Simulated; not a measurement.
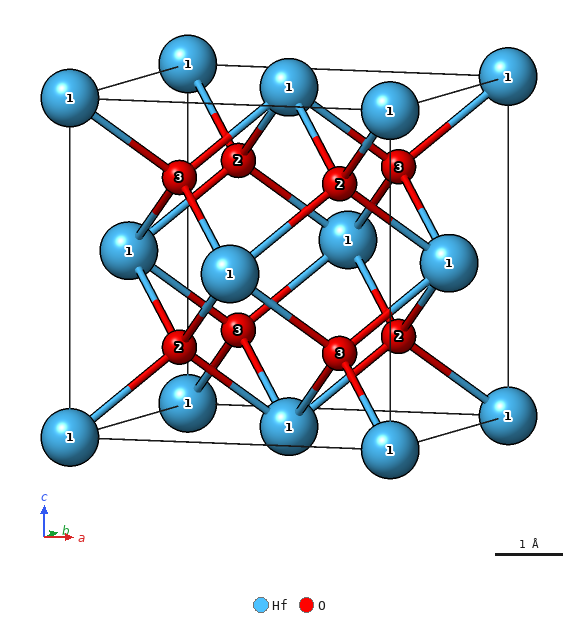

Figure 1. The input geometry (ball-and-stick view of the cell 4 times as large as that of the calculation, set on its symmetry axes, seen slightly off an axis; atoms are numbered from 1 in the order of the input). Near neighbours in the crystal (not all of them lie inside the picture): Hf has 8 O at 2.21 Å; O has 4 Hf at 2.21 Å.

HfO₂: single-point calculation

HfO₂ (Fm-3m, 3 atoms in the cell), set up with DFT, PBE, plane waves, PAW.

The structure was built on a prototype by a generator; it need not be a known phase.

### Input
```yaml
crystal:
  lattic:
    - [0.0, 2.5488057644, 2.5488057644]
    - [2.5488057644, 0.0, 2.5488057644]
    - [2.5488057644, 2.5488057644, 0.0]
  atoms:
    - { symbol: Hf, position: [0.0, 0.0, 0.0] }
    - { symbol: O, position: [0.25, 0.25, 0.25] }
    - { symbol: O, position: [0.75, 0.75, 0.75] }
basis:
  ecutwfc: 420
kpoints:
  mp_grid: { grid: [8, 8, 8] }
hamiltonian:
  xc: pbe
scf:
  occupations: { method: gaussian, width: 0.02 }
  max_iter: 75
output:
  forces: true
  eigenvalues: true
  stress: true
```

Run on 2 threads of Arm Neoverse V1, 24 GiB of memory available, shared host.

Launch command:
```bash
dft run input.yaml --threads 2 --pin off --max-ram 5632MiB --backend cpu --events-out ev --progress --plain --runs-dir out
```

### Output
```
Error: YAML parse error: error: line 2 column 3: unknown field `lattic`, expected one of checkpoint, saddle_side, structure_sha256, lattice, periodic, space_group, setting, atoms, reduce_to_primitive, conventional_axes, supercell, defects, symmetry, host
 --> <input>:2:3
  |
1 | crystal:
2 |   lattic:
  |   ^ unknown field `lattic`, expected one of checkpoint, saddle_side, structure_sha256, lattice, periodic, space_group, setting, atoms, reduce_to_primitive, conventional_axes, supercell, defects, symmetry, host
3 |     - [0.0, 2.5488057644, 2.5488057644]
4 |     - [2.5488057644, 0.0, 2.5488057644]
  |
```

### Outcome

```csv
quantity,value
outcome,refused by the program
space group (tolerance 0.01 Å),Fm-3m (225)
```

The input was spoiled on purpose: a misspelt key (`crystal.lattice`). The program refused the input: “YAML parse error: error: line 2 column 3: unknown field `lattic`, expected one of checkpoint, saddle_side, structure_sha256, lattice, periodic, space_group, setting, atoms, reduce_to_primitive, conventional_axes, supercell, defects, symmetry, host --> <input>:2:3 | 1 | crystal: 2 | lattic: | ^ unknown field `lattic`, …”

Cost: the run behind this (3 atoms in its input) lasted 0.02 s of wall time on 2 threads of Arm Neoverse V1. The machine was shared, and the program was a development build.
